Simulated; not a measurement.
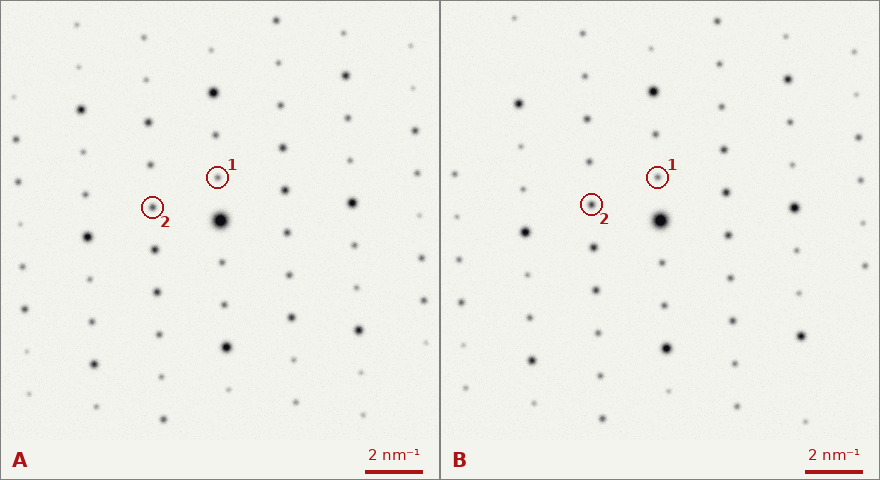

Kinematic electron diffraction patterns (120 kV, B = 0.5 Å², same scale) along [010] of the run's own cell, for the start and the end of one relaxation of YGe3Sb with DFT PBE, scalar-relativistic, plane waves, PAW. k mesh 10×10×6. The start is a generated model structure, and the relaxation ends in the nearest stationary point of its symmetry, not necessarily the ground state. Spot 1 is 0 0 -1 and spot 2 is -1 0 0 in both.

Start structure:

```
CELL_PARAMETERS angstrom
4.21691 0.00000 0.00000
0.00000 4.28222 0.00000
-1.60012 0.00000 6.60112
ATOMIC_POSITIONS crystal
Y 0.85531 0.00000 0.04811
Ge 0.34701 0.50000 0.01075
Ge 0.07414 0.50000 0.37394
Ge 0.48830 0.00000 0.38074
Sb 0.73524 0.50000 0.68646
```

Q: Which pattern belongs to the start structure, and which to the relaxed one?

A: A is the start: its cell gives d(1) = 6.601 Å, d(2) = 4.098 Å and an angle of 76.4°. B is the relaxed structure, with d(1) = 6.544 Å (-0.9 %), d(2) = 4.001 Å (-2.4 %) and 74.4°.

Q: Name reflections whose intensity changes strongly on relaxation.

A: 1 0 2 goes from 24 to 13 % of the strongest spot.

Q: Summarise the relaxation behind the change.

A: The volume changed by +0.2 % to 23.89 Å³ an atom; with the mean shift removed, the atoms moved by up to 0.10 Å relative to the cell; the space group stayed Pm (No. 6); the free energy fell by 3.2 meV an atom. Relaxed cell: a = 4.153 Å, b = 4.395 Å, c = 6.792 Å, α = 90.00°, β = 105.55°, γ = 90.00°.

The PBE cell relaxation behind this (5 atoms in its input) took 11 min of wall time on one thread of Arm Neoverse V2, with a peak memory of 0.89 GiB. Command: `dft run input.yaml --threads 1 --pin off --max-ram 2560MiB --backend cpu --events-out ev --progress --plain --runs-dir out`. The host was shared with other jobs. The program was a development build.
